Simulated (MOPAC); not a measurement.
# Geometry relaxation, with input and output: GeF3 (charge −1)

The run: geometry relaxation of GeF3, charge −1. Method and program: PM6, closed shell (MOPAC 23.2.5).

The geometry comes from this level: GFN2-xTB.

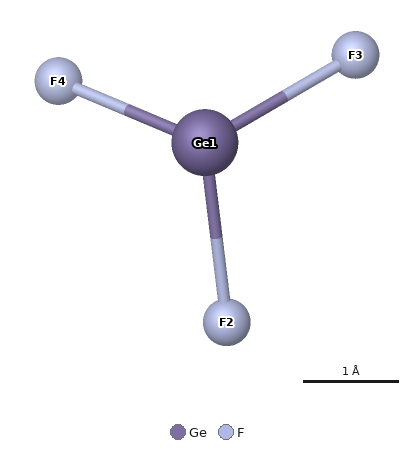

The input geometry (ball-and-stick view, seen on its broad side; atoms are numbered from 1 in the order of the input). Sticks mark near contacts. Bond lengths as drawn: F–Ge 2.02 Å.

## Key numbers

| quantity | value |
| --- | --- |
| outcome | converged |
| total energy | −55.091200 hartree |
| dispersion energy | 0.000000 hartree |
| heat of formation | −268.06 kcal/mol |
| basis functions | 16 |
| largest force | 0.047 eV/Å |
| HOMO | −4.03 eV |
| LUMO | 6.46 eV |
| hardware | 1 thread of Arm Neoverse N1, 98 GiB of memory available, shared host |
| wall time | 1.1 s |
| peak memory | 0.12 GiB |

## Remarks

MOPAC's energies along a path are heats of formation.

## The input (run.py)
```python
from ase.calculators.mopac import MOPAC
from ase.optimize import BFGS
from ase import Atoms

atoms = Atoms(
    ['Ge', 'F', 'F', 'F'],
    positions=[
        [-0.007690, 0.004630, 0.667770],
        [1.806220, -0.034700, -0.209550],
        [-0.868040, 1.590930, -0.240550],
        [-0.930480, -1.560860, -0.217670],
    ],
)
calc = MOPAC(label="job", method="PM6", task="1SCF GRADIENTS AUX(PRECISION=9) THREADS=1", charge=-1)
atoms.calc = calc
opt = BFGS(atoms, trajectory="opt.traj")
done = opt.run(fmax=0.05, steps=80)
print("converged:", done)
epot = atoms.get_potential_energy()
print("E =", round(epot, 6), "eV")
print("forces (eV/A):")
for sym, f in zip(atoms.get_chemical_symbols(), atoms.get_forces()):
    print(f"{sym:2s} {f[0]:10.5f} {f[1]:10.5f} {f[2]:10.5f}")
print("dipole (e A):", atoms.get_dipole_moment().round(4))
print("heat of formation (kcal/mol): %.4f" % (calc.get_final_heat_of_formation() / 0.0433641153))
print("final positions (A):")
for atom in atoms:
    print(f"{atom.symbol:2s} {atom.x:11.6f} {atom.y:11.6f} {atom.z:11.6f}")
```

Command:
```bash
export ASE_MOPAC_COMMAND="mopac PREFIX.mop > /dev/null 2>&1"
python run.py
```

## The program's output
```
Step          Energy          fmax
BFGS:    0       -10.678654        3.439057
BFGS:    1       -11.083089        2.364739
BFGS:    2       -11.427991        2.062732
BFGS:    3       -11.518045        0.521205
BFGS:    4       -11.531567        0.491603
BFGS:    5       -11.590011        0.798131
BFGS:    6       -11.617587        0.474040
BFGS:    7       -11.624035        0.046626
converged: True
E = -11.624035 eV
forces (eV/A):
Ge    0.03208    0.00507    0.02505
F     0.02124   -0.00152    0.00320
F    -0.02577    0.03084   -0.01302
F    -0.02755   -0.03440   -0.01523
dipole (e A): [-0.009   0.0042  0.6537]
heat of formation (kcal/mol): -268.0565
final positions (A):
Ge   -0.007269    0.004498    0.649031
F     1.588161   -0.031361   -0.204673
F    -0.763871    1.390806   -0.232248
F    -0.817010   -1.363942   -0.212110
```

## Trajectory as extended XYZ (Å, eV, eV/Å), 8 frames, from step=0 to step=7
```
4
Properties=species:S:1:pos:R:3:forces:R:3 step=0 energy=-10.67865
Ge   -0.0077    0.0046    0.6678    0.0372  -0.0248  -3.4388
F     1.8062   -0.0347   -0.2095   -2.3189   0.0488   1.1287
F    -0.8680    1.5909   -0.2406    1.0988  -2.0470   1.1694
F    -0.9305   -1.5609   -0.2177    1.1829   2.0231   1.1407
4
Properties=species:S:1:pos:R:3:forces:R:3 step=1 energy=-11.08309
Ge   -0.0072    0.0043    0.6186    0.0116  -0.0193  -2.3646
F     1.7731   -0.0340   -0.1934   -1.8994   0.0386   0.7695
F    -0.8523    1.5617   -0.2238    0.9081  -1.6939   0.8088
F    -0.9136   -1.5320   -0.2014    0.9797   1.6747   0.7864
4
Properties=species:S:1:pos:R:3:forces:R:3 step=2 energy=-11.42799
Ge   -0.0064    0.0031    0.4755   -0.0510   0.0111   2.0621
F     1.6587   -0.0317   -0.1468    0.5887  -0.0176  -0.6896
F    -0.7976    1.4596   -0.1749   -0.2630   0.4627  -0.6906
F    -0.8546   -1.4311   -0.1538   -0.2747  -0.4562  -0.6819
4
Properties=species:S:1:pos:R:3:forces:R:3 step=3 energy=-11.51805
Ge   -0.0071    0.0035    0.5311   -0.0145   0.0008   0.3531
F     1.6933   -0.0324   -0.1651   -0.4689   0.0058  -0.1241
F    -0.8140    1.4900   -0.1938    0.2303  -0.4469  -0.1120
F    -0.8722   -1.4611   -0.1722    0.2531   0.4403  -0.1170
4
Properties=species:S:1:pos:R:3:forces:R:3 step=4 energy=-11.53157
Ge   -0.0073    0.0035    0.5331   -0.0055   0.0034   0.4916
F     1.6842   -0.0323   -0.1659   -0.3584   0.0034  -0.1663
F    -0.8096    1.4814   -0.1943    0.1731  -0.3420  -0.1604
F    -0.8673   -1.4526   -0.1729    0.1907   0.3353  -0.1648
4
Properties=species:S:1:pos:R:3:forces:R:3 step=5 energy=-11.59001
Ge   -0.0084    0.0037    0.5737    0.0536   0.0152   0.7962
F     1.6313   -0.0317   -0.1800    0.0664  -0.0050  -0.2449
F    -0.7839    1.4313   -0.2073   -0.0574   0.0809  -0.2736
F    -0.8391   -1.4033   -0.1864   -0.0626  -0.0911  -0.2777
4
Properties=species:S:1:pos:R:3:forces:R:3 step=6 energy=-11.61759
Ge   -0.0082    0.0041    0.6205    0.0634   0.0138   0.4696
F     1.5993   -0.0314   -0.1956    0.1163  -0.0047  -0.1320
F    -0.7687    1.4010   -0.2227   -0.0855   0.1357  -0.1666
F    -0.8223   -1.3737   -0.2023   -0.0942  -0.1448  -0.1709
4
Properties=species:S:1:pos:R:3:forces:R:3 step=7 energy=-11.62403
Ge   -0.0073    0.0045    0.6490    0.0321   0.0051   0.0251
F     1.5882   -0.0314   -0.2047    0.0212  -0.0015   0.0032
F    -0.7639    1.3908   -0.2322   -0.0258   0.0308  -0.0130
F    -0.8170   -1.3639   -0.2121   -0.0275  -0.0344  -0.0152
```

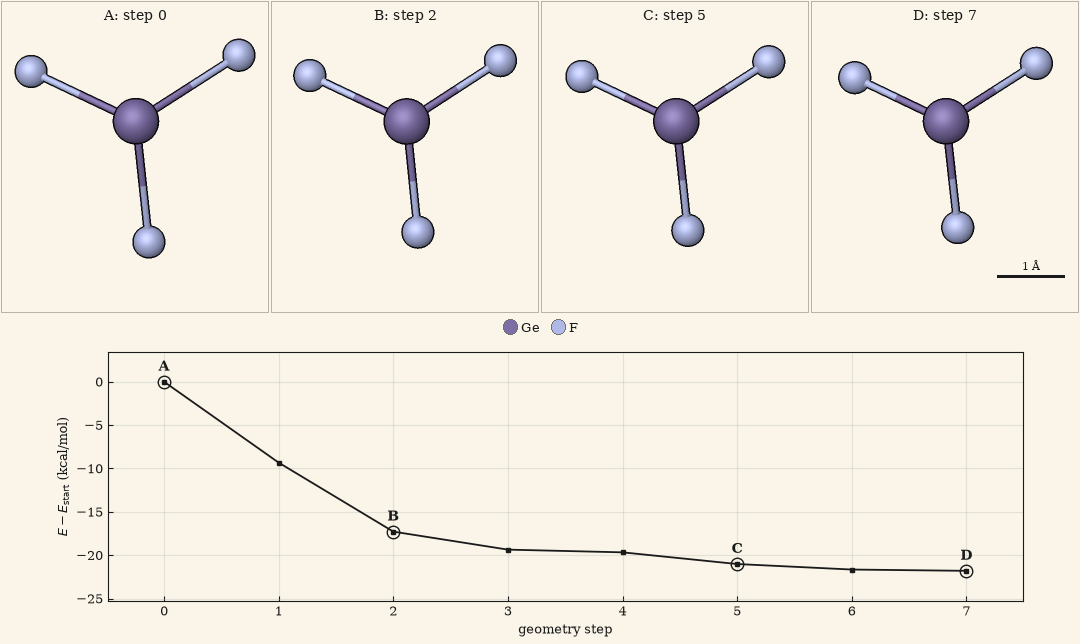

Frames of the relaxation (ball-and-stick view, seen at a tilt) above the curves, on which the letters mark them (steps are counted from 0).

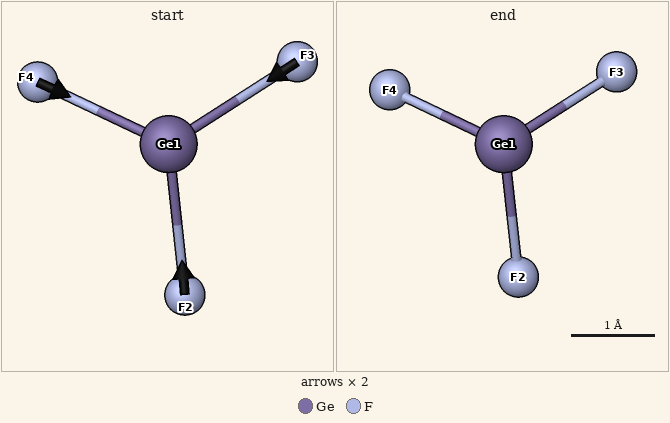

Before (left) and after (right) the relaxation, at one scale (ball-and-stick view, seen at a tilt). The black arrows give the displacements, magnified 2 times. The largest moves after the best rigid fit, 0.23 Å, are those of F3 and F4. By element the largest moves are F 0.23 Å, Ge 0.02 Å. Among the contacts that change: Ge1–F2 2.015 → 1.810 Å. Among the angles that change: F3–Ge1–F4 102.5° → 99.2°, F2–Ge1–F3 101.7° → 98.9°. The energy falls by 21.8 kcal/mol in 7 geometry steps. The largest force component goes from 3.4 to 0.034 eV/Å. (Atoms are counted from 1 in the order of the input.)

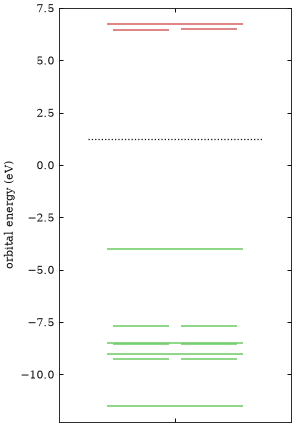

Orbital energies near the frontier; the dotted line parts filled from empty levels, and levels within 0.02 eV of each other stand side by side. Highest filled −4.03 eV, lowest empty 6.46 eV, 10.49 eV apart.
